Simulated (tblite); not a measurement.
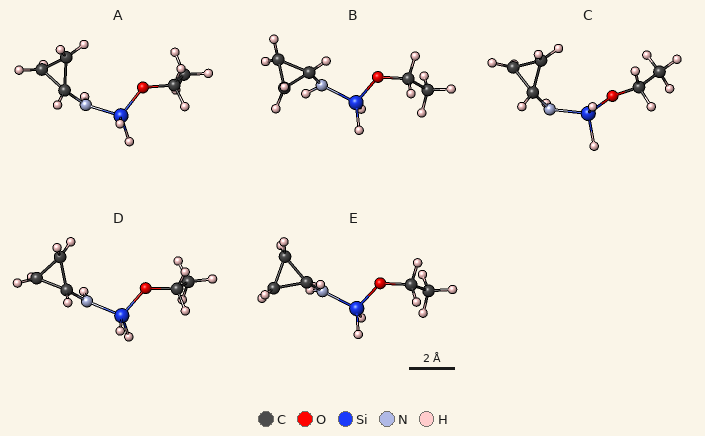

5 geometries from one relaxation of C5H13NOSi, in shuffled order. A ball-and-stick model, seen at a tilt.

The calculation used GFN2-xTB geometry optimisation, gas phase (tblite 0.8.0). 

### Put them in the order of the run, from the start to the converged end.

C, A, D, E, B. They are steps 0, 108, 151, 204, 285, at +0.806 eV, +0.122 eV, +0.082 eV, +0.043 eV relative to the last. Over 285 geometry steps the energy falls by 0.806 eV. An H atom moves most after the best rigid fit: 2.79 Å. Largest moves by element: H 2.79 Å, C 1.43 Å, N 1.19 Å, O 1.16 Å, Si 0.98 Å. Among the contacts that change: O–Si 1.685 → 1.618 Å, N–Si 1.766 → 1.715 Å, C–H 1.120 → 1.081 Å, H–N 1.036 → 1.008 Å. Bond angles that change, for instance: C–O–Si 114.6° → 129.2°, O–Si–N 116.2° → 101.9°, Si–N–C 115.2° → 123.9°. Among other motions, torsion angles change about C–O by about 125°, O–Si by about 25°. Cost: 3.8 s on 1 thread of Arm Neoverse N1, on a shared host.
